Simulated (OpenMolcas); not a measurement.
## A ladder of methods for CHClFNOSi (SMILES O=C=N[SiH](F)Cl)

CHClFNOSi: 7 atoms, total charge 0, spin state singlet. As SMILES, `O=C=N[SiH](F)Cl`. The coordinates come from a PBE0-D4/def2-TZVP relaxation. This is one conformer, not always the lowest.

```xyz
7

O     0.8152   -2.3575    1.6587
C     0.5122   -1.5597    0.8746
N     0.1993   -0.7710    0.0283
Si   -0.2742    0.7220   -0.5967
F     0.9177    1.2927   -1.4644
Cl   -0.6529    2.0336    0.9040
H    -1.4561    0.5717   -1.4502
```

Quantity: the dipole moment, in D. The values are calculated.

| level | kind | program | value (D) | CPU time |
| --- | --- | --- | --- | --- |
| SVWN5/6-31G* (spherical functions) | LDA | OpenMolcas | 1.17 | 25 s |
| PBE/6-31G* (spherical functions) | GGA | OpenMolcas | 1.12 | 32 s |
| M06-L/6-31G* (spherical functions) | meta-GGA | OpenMolcas | 1.23 | 56 s |
| B3LYP/6-31G* (spherical functions) | global hybrid | OpenMolcas | 1.24 | 51 s |
| BHLYP/6-31G* (spherical functions) | global hybrid | OpenMolcas | 1.37 | 53 s |
| M06-2X/6-31G* (spherical functions) | hybrid meta-GGA | OpenMolcas | 1.33 | 48 s |
| PBE0/6-31G* (spherical functions) | global hybrid | OpenMolcas | 1.26 | 48 s |
| B3LYP/6-31G* (Cartesian functions) | global hybrid | OpenMolcas | 1.24 | 54 s |

The values span 1.12 to 1.37 D. Magnitudes only. CPU times are rough (shared hosts): they show what a rung costs within a factor of a few.

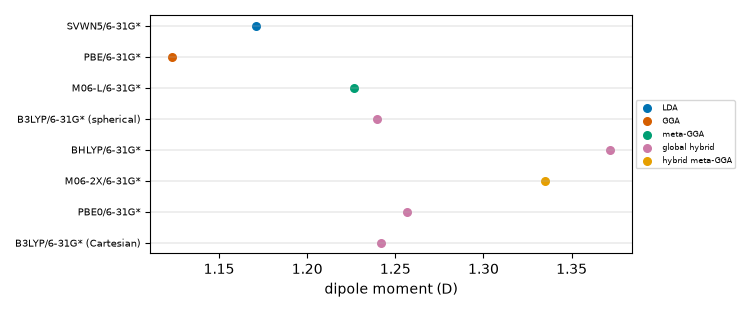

The values of the table, level by level.

Hardware used for the timed runs behind this: one thread of AMD EPYC 7R43 (Zen 3). The machines were shared with other jobs.
